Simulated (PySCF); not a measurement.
CH5FGeS: geometry relaxation

CH5FGeS, SMILES C[S][GeH2][F], computed with PBE0-D3(BJ)/def2-SVP geometry optimisation, gas phase (PySCF 2.14.0).

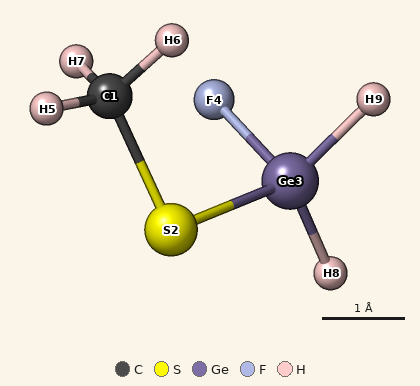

**Figure 1.** The input geometry (ball-and-stick view, seen at a tilt; atoms are numbered from 1 in the order of the input). Sticks mark near contacts. Bond lengths as drawn: C–H 1.05 to 1.11 Å, C–S 1.83 Å, F–Ge 1.78 Å, Ge–H 1.48 Å and Ge–S 2.22 Å.

**Summary**

| quantity | value |
| --- | --- |
| outcome | converged |
| total energy | −2615.167212 hartree |
| dipole moment | 2.01 D |
| point group | C1 |
| hardware | 1 CPU thread, shared host |
| wall time | 47 s |
| peak memory | 0.43 GiB |

**Input**
```
{"job": {"xc": "PBE0", "basis": "def2-SVP", "d3": "d3bj", "grid": 1, "shake": 0.01, "kind": "geom"}, "charge": 0, "multiplicity": 1}
C      1.576230    -0.038470     0.181420
S      0.346480    -1.128840     0.992770
Ge    -1.524110    -0.202610     0.250460
F     -1.320400     1.536960     0.544620
H      2.532710    -0.337270     0.506530
H      1.481890    -0.111440    -0.904190
H      1.378910     1.011650     0.478920
H     -2.719450    -0.571700     1.032520
H     -1.694450    -0.175440    -1.223390
```

The first line tells a small driver script what to run in PySCF; the rest is the geometry in Å.

Launched with:
```bash
OMP_NUM_THREADS=1 python <driver script> task.json out
```

**Log**
```
step   0  E = -2615.16061663  max force = 0.041187
step   1  E = -2615.16571992  max force = 0.019708
step   2  E = -2615.16694777  max force = 0.002005
step   3  E = -2615.16702790  max force = 0.000594
step   4  E = -2615.16708855  max force = 0.001330
step   5  E = -2615.16712362  max force = 0.001054
step   6  E = -2615.16714382  max force = 0.000455
step   7  E = -2615.16714151  max force = 0.001042
step   8  E = -2615.16716151  max force = 0.001201
step   9  E = -2615.16721225  max force = 0.000850
step  10  E = -2615.16718950  max force = 0.000703
step  11  E = -2615.16721246  max force = 0.000327
optimisation converged
```

**Trajectory as extended XYZ (Å, eV, eV/Å), 12 frames, from step=0 to step=11**
```
9
Properties=species:S:1:pos:R:3:forces:R:3 step=0 energy=-71162.14504
C     1.5762   -0.0385    0.1814   -2.1179   1.0178  -0.2832
S     0.3465   -1.1288    0.9928   -0.1332  -0.1096   0.0211
Ge   -1.5241   -0.2026    0.2505    1.2852   1.4382   0.4576
F    -1.3204    1.5370    0.5446   -0.0116  -0.4875   0.0312
H     2.5327   -0.3373    0.5065    1.5118  -0.5601   0.4983
H     1.4819   -0.1114   -0.9042    0.1759  -0.0857  -0.2418
H     1.3789    1.0116    0.4789    0.1524  -0.3419  -0.0600
H    -2.7195   -0.5717    1.0325   -0.8018  -0.5764   0.6244
H    -1.6945   -0.1754   -1.2234   -0.0607  -0.2948  -1.0476
9
Properties=species:S:1:pos:R:3:forces:R:3 step=1 energy=-71162.28391
C     1.5019   -0.1543    0.0876    0.4832  -0.1591   0.1681
S     0.2626   -1.1375    0.9969    0.0273   0.1211  -0.0453
Ge   -1.4870    0.0228    0.3386   -0.4617  -1.0134  -0.2046
F    -1.1964    1.6725    0.7549    0.0391   0.5829   0.0745
H     2.5005   -0.5090    0.4140   -0.3182   0.0848  -0.1086
H     1.4182   -0.2931   -0.9974   -0.0286  -0.0388  -0.0838
H     1.4169    0.9109    0.3347   -0.0331   0.0430   0.0261
H    -2.7164   -0.4972    1.1451    0.2770   0.2221  -0.2657
H    -1.6412   -0.0315   -1.2167    0.0150   0.1575   0.4394
9
Properties=species:S:1:pos:R:3:forces:R:3 step=2 energy=-71162.31732
C     1.5280   -0.1594    0.0812    0.0737  -0.0205  -0.0152
S     0.2766   -1.1168    1.0036   -0.0340   0.0833  -0.0201
Ge   -1.5044    0.0035    0.3477    0.0266  -0.1031   0.0211
F    -1.2575    1.6815    0.7681   -0.0132   0.0170   0.0045
H     2.5138   -0.5159    0.4140   -0.0654  -0.0093  -0.0007
H     1.4425   -0.3222   -1.0030   -0.0134   0.0042   0.0104
H     1.4465    0.9119    0.3096   -0.0159  -0.0090  -0.0015
H    -2.7300   -0.5056    1.1191    0.0341   0.0075  -0.0153
H    -1.6565    0.0063   -1.1827    0.0073   0.0299   0.0167
9
Properties=species:S:1:pos:R:3:forces:R:3 step=3 energy=-71162.31950
C     1.5314   -0.1601    0.0750    0.0044  -0.0096  -0.0253
S     0.2806   -1.0996    1.0136   -0.0262   0.0213   0.0101
Ge   -1.5040    0.0029    0.3525    0.0305   0.0092   0.0161
F    -1.2828    1.6826    0.7862   -0.0127  -0.0111   0.0005
H     2.5121   -0.5201    0.4129    0.0049  -0.0037   0.0015
H     1.4409   -0.3381   -1.0061   -0.0034   0.0066   0.0038
H     1.4533    0.9140    0.2896    0.0032  -0.0012  -0.0004
H    -2.7268   -0.5223    1.1107   -0.0083  -0.0193   0.0115
H    -1.6456    0.0241   -1.1768    0.0075   0.0078  -0.0177
9
Properties=species:S:1:pos:R:3:forces:R:3 step=4 energy=-71162.32115
C     1.5365   -0.1616    0.0663   -0.0451  -0.0074  -0.0150
S     0.2856   -1.0730    1.0322    0.0085  -0.0161   0.0221
Ge   -1.5047    0.0060    0.3605    0.0058   0.0684  -0.0011
F    -1.3260    1.6861    0.8140   -0.0124  -0.0240  -0.0047
H     2.5141   -0.5260    0.4053    0.0369  -0.0001   0.0001
H     1.4352   -0.3592   -1.0101    0.0008   0.0038  -0.0021
H     1.4689    0.9169    0.2611    0.0138   0.0036   0.0036
H    -2.7248   -0.5521    1.0983   -0.0158  -0.0200   0.0134
H    -1.6258    0.0463   -1.1701    0.0076  -0.0082  -0.0162
9
Properties=species:S:1:pos:R:3:forces:R:3 step=5 energy=-71162.32211
C     1.5402   -0.1633    0.0594   -0.0470  -0.0052   0.0005
S     0.2913   -1.0455    1.0548    0.0230  -0.0203   0.0219
Ge   -1.5049    0.0115    0.3682   -0.0135   0.0542  -0.0116
F    -1.3726    1.6913    0.8367   -0.0096  -0.0148  -0.0055
H     2.5177   -0.5345    0.3917    0.0322   0.0000  -0.0050
H     1.4221   -0.3754   -1.0124    0.0025   0.0016  -0.0047
H     1.4890    0.9187    0.2389    0.0152   0.0041   0.0034
H    -2.7220   -0.5815    1.0847   -0.0105  -0.0056   0.0075
H    -1.6017    0.0621   -1.1643    0.0077  -0.0140  -0.0066
9
Properties=species:S:1:pos:R:3:forces:R:3 step=6 energy=-71162.32266
C     1.5438   -0.1655    0.0545   -0.0221  -0.0012   0.0140
S     0.2984   -1.0092    1.0869    0.0234  -0.0027   0.0146
Ge   -1.5054    0.0194    0.3759   -0.0177   0.0055  -0.0182
F    -1.4328    1.6996    0.8529   -0.0058   0.0011  -0.0030
H     2.5218   -0.5527    0.3693    0.0092  -0.0041  -0.0075
H     1.3985   -0.3873   -1.0119    0.0011  -0.0003  -0.0045
H     1.5219    0.9196    0.2215    0.0086   0.0022   0.0014
H    -2.7187   -0.6121    1.0673   -0.0025   0.0140   0.0006
H    -1.5684    0.0717   -1.1587    0.0058  -0.0144   0.0027
9
Properties=species:S:1:pos:R:3:forces:R:3 step=7 energy=-71162.32259
C     1.5489   -0.1684    0.0532    0.0177   0.0036   0.0188
S     0.3078   -0.9523    1.1361    0.0101   0.0223   0.0039
Ge   -1.5063    0.0304    0.3828   -0.0105  -0.0536  -0.0205
F    -1.5192    1.7114    0.8579    0.0053   0.0171   0.0014
H     2.5231   -0.5901    0.3364   -0.0207  -0.0077  -0.0051
H     1.3593   -0.3941   -1.0056   -0.0020  -0.0014  -0.0009
H     1.5787    0.9185    0.2077   -0.0035   0.0001  -0.0009
H    -2.7141   -0.6458    1.0428    0.0033   0.0317  -0.0065
H    -1.5190    0.0737   -1.1536    0.0004  -0.0120   0.0098
9
Properties=species:S:1:pos:R:3:forces:R:3 step=8 energy=-71162.32314
C     1.5489   -0.1687    0.0588    0.0326   0.0029   0.0133
S     0.3075   -0.9387    1.1510   -0.0048   0.0273   0.0002
Ge   -1.5064    0.0318    0.3795   -0.0021  -0.0617  -0.0093
F    -1.5304    1.7164    0.8406    0.0088   0.0217  -0.0045
H     2.5198   -0.6081    0.3272   -0.0280  -0.0062  -0.0013
H     1.3443   -0.3846   -0.9993   -0.0040  -0.0020   0.0014
H     1.5988    0.9166    0.2191   -0.0074  -0.0012  -0.0008
H    -2.7176   -0.6397    1.0380    0.0076   0.0259  -0.0093
H    -1.5058    0.0584   -1.1574   -0.0027  -0.0066   0.0103
9
Properties=species:S:1:pos:R:3:forces:R:3 step=9 energy=-71162.32452
C     1.5452   -0.1692    0.0824    0.0437  -0.0001  -0.0059
S     0.2972   -0.9305    1.1721   -0.0380   0.0216  -0.0007
Ge   -1.5057    0.0300    0.3614    0.0184  -0.0275   0.0205
F    -1.5046    1.7290    0.7694    0.0065   0.0106  -0.0199
H     2.5061   -0.6453    0.3220   -0.0204   0.0002   0.0077
H     1.3202   -0.3493   -0.9786   -0.0063  -0.0035   0.0071
H     1.6283    0.9096    0.2705   -0.0068  -0.0037  -0.0022
H    -2.7349   -0.5919    1.0332    0.0101  -0.0037  -0.0063
H    -1.4926    0.0011   -1.1749   -0.0072   0.0061  -0.0003
9
Properties=species:S:1:pos:R:3:forces:R:3 step=10 energy=-71162.32390
C     1.5470   -0.1727    0.1033    0.0361  -0.0046  -0.0096
S     0.2886   -0.8875    1.2124   -0.0351   0.0089  -0.0095
Ge   -1.5064    0.0364    0.3475    0.0180  -0.0024   0.0180
F    -1.5293    1.7463    0.7068    0.0088   0.0017  -0.0083
H     2.4894   -0.6956    0.3158   -0.0092   0.0039   0.0116
H     1.2914   -0.3304   -0.9544   -0.0043  -0.0052   0.0090
H     1.6825    0.8994    0.2992   -0.0074  -0.0006  -0.0030
H    -2.7432   -0.5752    1.0134    0.0035  -0.0084  -0.0017
H    -1.4608   -0.0371   -1.1864   -0.0105   0.0067  -0.0064
9
Properties=species:S:1:pos:R:3:forces:R:3 step=11 energy=-71162.32453
C     1.5470   -0.1742    0.1050    0.0094  -0.0021  -0.0072
S     0.2829   -0.9066    1.1967   -0.0168   0.0021  -0.0001
Ge   -1.5073    0.0354    0.3437    0.0138   0.0132   0.0074
F    -1.5018    1.7450    0.7063   -0.0021  -0.0011  -0.0090
H     2.4933   -0.6826    0.3332   -0.0001   0.0006   0.0101
H     1.3083   -0.3375   -0.9557    0.0004  -0.0059   0.0046
H     1.6622    0.9001    0.3014   -0.0022  -0.0008  -0.0021
H    -2.7454   -0.5635    1.0182    0.0017  -0.0094   0.0009
H    -1.4801   -0.0328   -1.1910   -0.0041   0.0035  -0.0046
```

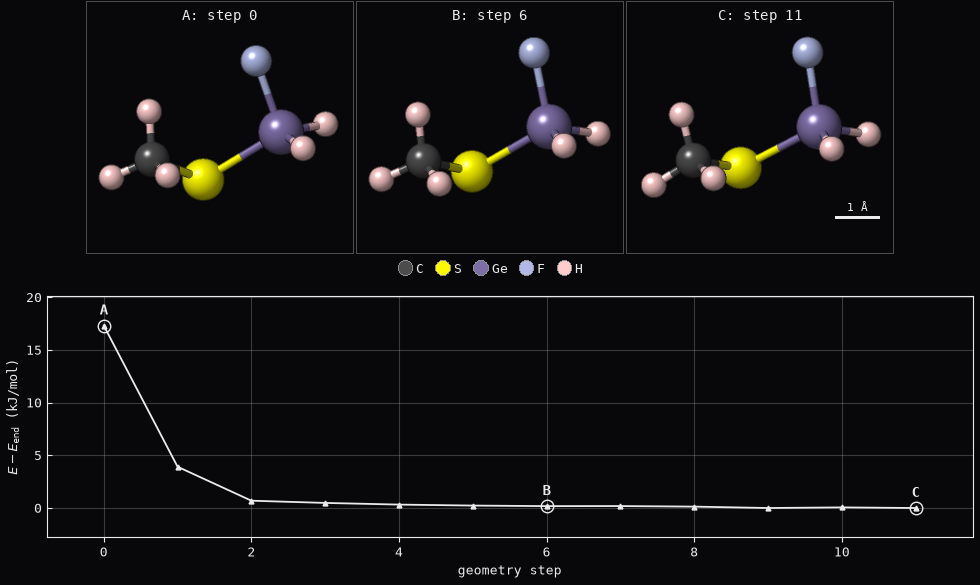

**Figure 2.** Frames of the relaxation (ball-and-stick view, seen at a tilt) above the curves, on which the letters mark them (steps are counted from 0).

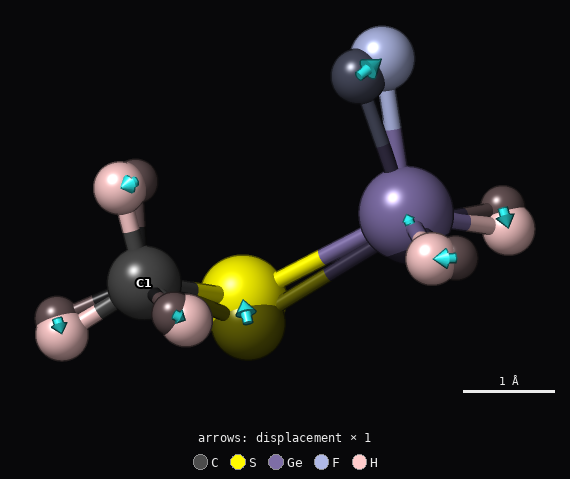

**Figure 3.** Start (faint) and end (solid) with the displacements as teal arrows, at true length (ball-and-stick view, seen at a tilt). The two geometries are laid on each other by the best rigid fit. The energy falls by 17.3 kJ/mol in 11 geometry steps. The largest force component goes from 2.1 to 0.017 eV/Å. The atom that moves furthest after the best rigid fit is F4 (0.37 Å). By element the largest moves are F 0.37 Å, S 0.30 Å, H 0.27 Å, Ge 0.13 Å, C 0.04 Å. Among the contacts that change: Ge3–H8 1.475 → 1.532 Å, Ge3–H9 1.484 → 1.537 Å, C1–H5 1.053 → 1.098 Å, Ge3–F4 1.776 → 1.748 Å. Among the angles that change: F4–Ge3–H9 99.2° → 104.5°, S2–Ge3–H9 115.9° → 110.8°, S2–Ge3–H8 113.7° → 108.7°. (Atoms are counted from 1 in the order of the input.)

Hardware: one thread of Arm Neoverse V2. The machine was shared with other jobs.
